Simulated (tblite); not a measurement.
## Frequency calculation of CHClFNSi

- system: CHClFNSi, SMILES N#C[SiH](F)Cl
- method: GFN2-xTB, R-SCC (tblite 0.8.0)

The geometry was optimised with GFN2-xTB.

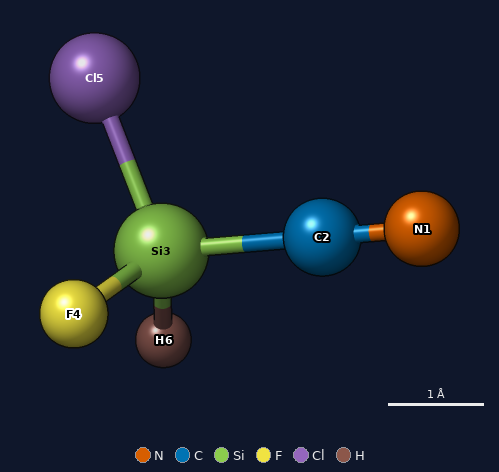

*The structure (ball-and-stick view, seen at a tilt; atoms are numbered from 1 in the order of the input).*

Bond lengths as drawn: Cl–Si 1.99 Å, C–N 1.14 Å, C–Si 1.87 Å, F–Si 1.60 Å and H–Si 1.45 Å.

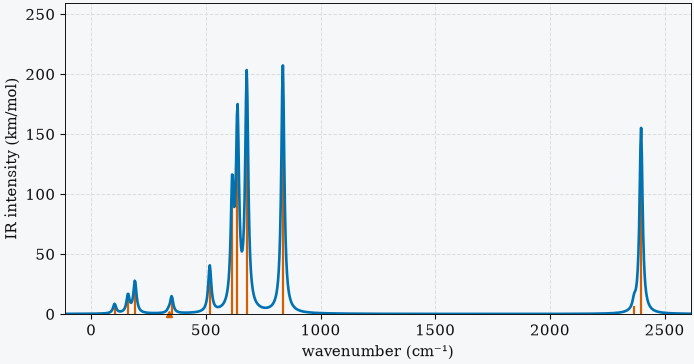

*Harmonic infrared spectrum, unscaled: sticks (degenerate modes added up, dark ones marked on the axis) with a Lorentzian envelope of 16 cm⁻¹ full width, scaled to the tallest stick.*

12 modes from 102 to 2398 cm⁻¹, none imaginary. The strongest line is at 835 cm⁻¹ (207 km/mol). All modes, in cm⁻¹ (km/mol): 102 (7.9), 160 (15.2), 191 (27), 337 (1.9), 351 (14.0), 517 (39), 615 (98), 638 (158), 678 (196), 835 (207), 2367 (7.1), 2398 (155).

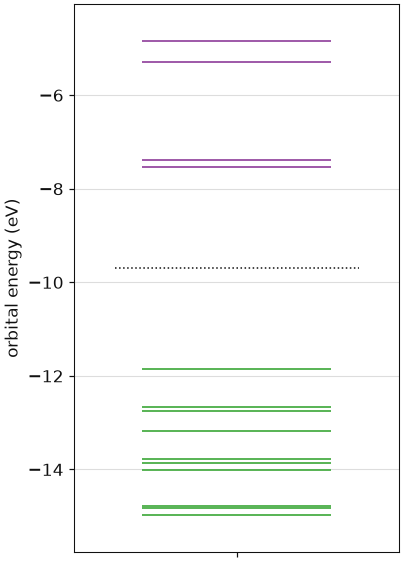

*Orbital energies near the frontier; the dotted line parts filled from empty levels, and levels within 0.02 eV of each other stand side by side.*

Highest filled −11.85 eV, lowest empty −7.54 eV, 4.31 eV apart.

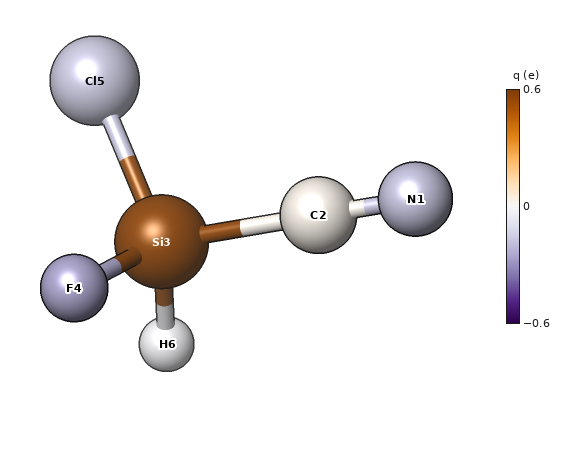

*Mulliken charges, as the colour of each atom (ball-and-stick view, seen at a tilt; atoms are numbered from 1 in the order of the input).*

By element: N −0.17, C +0.02, Si +0.57, F −0.24, Cl −0.17 and H −0.02 e.

These pictures come from the run below.

**Input file (xtb_job.py)**
```python
# GFN2-xTB harmonic vibrations
import json
import numpy as np
from tblite.interface import Calculator
from tblite.interface import symbols_to_numbers
from ase.data import atomic_masses

symbols = list(map(str, np.loadtxt("geom.xyz", skiprows=2, usecols=0, dtype=str, ndmin=1)))
numbers = np.array(symbols_to_numbers(symbols))
positions = np.loadtxt("geom.xyz", skiprows=2, usecols=(1, 2, 3), ndmin=2) / 0.5291772

calculator = Calculator("GFN2-xTB", numbers, positions, charge=0, uhf=0)
calculator.set("verbosity", 0)
calculator.set("accuracy", 0.01)
result = calculator.singlepoint()
h = 0.005  # bohr
n = positions.size
H, D = np.zeros((n, n)), np.zeros((n, 3))
for a in range(n):
    g, d = [], []
    for sign in (1, -1):
        x = positions.ravel().copy()
        x[a] += sign * h
        calculator.update(x.reshape(-1, 3))
        y = calculator.singlepoint()
        g.append(y.get('gradient').ravel())
        d.append(y.get('dipole'))
    H[a], D[a] = (g[0] - g[1]) / (2 * h), (d[0] - d[1]) / (2 * h)
mass = np.repeat(atomic_masses[numbers], 3)
H = (H + H.T) / 2 / np.sqrt(np.outer(mass, mass))
# project out translations and rotations
com = positions - atomic_masses[numbers] @ positions / atomic_masses[numbers].sum()
T = [np.tile(v, len(numbers)) for v in np.eye(3)] + [np.cross(com, v).ravel() for v in np.eye(3)]
U, sv, _ = np.linalg.svd((np.array(T) * np.sqrt(mass)).T)
Q = U[:, (sv > 1e-3 * sv.max()).sum():]
w, V = np.linalg.eigh(Q.T @ H @ Q)
freq = np.sign(w) * np.sqrt(np.abs(w)) * 5140.487
inten = (((Q @ V).T / np.sqrt(mass)) @ D) ** 2
inten = inten.sum(axis=1) * 974.88
print(f"E = {result.get('energy'):.8f} Eh, max gradient {np.abs(result.get('gradient')).max():.2e} Eh/bohr")
print("mode   frequency/cm^-1   IR/(km/mol)")
for i, (v, s) in enumerate(zip(freq, inten), 1):
    print(f"{i:4d} {v:14.2f} {s:14.3f}")
zpe = freq[freq > 0].sum() / 2 / 219474.63
print(f"imaginary modes: {(freq < -10).sum()}, zero-point energy {zpe:.6f} Eh = {zpe * 27.211386:.4f} eV")
out = {k: np.asarray(result.get(k)).tolist() for k in ("energy", "gradient", "charges", "dipole", "orbital-energies", "orbital-occupations")}
out.update(symbols=symbols, positions=(positions * 0.529177210903).tolist(), frequencies=freq.tolist(), intensities=inten.tolist(), zpe=zpe)
json.dump(out, open("results.json", "w"))
```

**File geom.xyz**
```
6

N     -1.975926     0.324966     1.418282
C     -1.065668     0.189755     0.738989
Si     0.396678    -0.049084    -0.397517
F      1.478052     1.034889     0.082725
Cl     1.159394    -1.868875    -0.132406
H      0.049571     0.304350    -1.756172
```

Command:
```bash
python xtb_job.py
```

**What the program printed**
```
E = -16.63558540 Eh, max gradient 2.74e-05 Eh/bohr
mode   frequency/cm^-1   IR/(km/mol)
   1         101.89          7.926
   2         160.50         15.191
   3         190.75         27.058
   4         337.33          1.882
   5         350.79         13.969
   6         516.96         38.741
   7         615.13         97.944
   8         637.80        158.295
   9         678.03        195.814
  10         835.39        207.229
  11        2367.20          7.082
  12        2397.52        155.388
imaginary modes: 0, zero-point energy 0.020935 Eh = 0.5697 eV
```

**Results in brief**

```csv
quantity,value
outcome,converged
total energy,−16.635585 hartree
basis functions,31
largest force,0.001 eV/Å
HOMO,−11.85 eV
LUMO,−7.54 eV
zero-point energy,0.020935 hartree
dipole moment,2.88 D
"wavenumbers, lowest and highest",102 and 2398 cm⁻¹
hardware,"1 thread of Intel Xeon @ 2.70GHz, 189 GiB of memory available, shared host"
wall time,0.51 s
peak memory,0.065 GiB
```
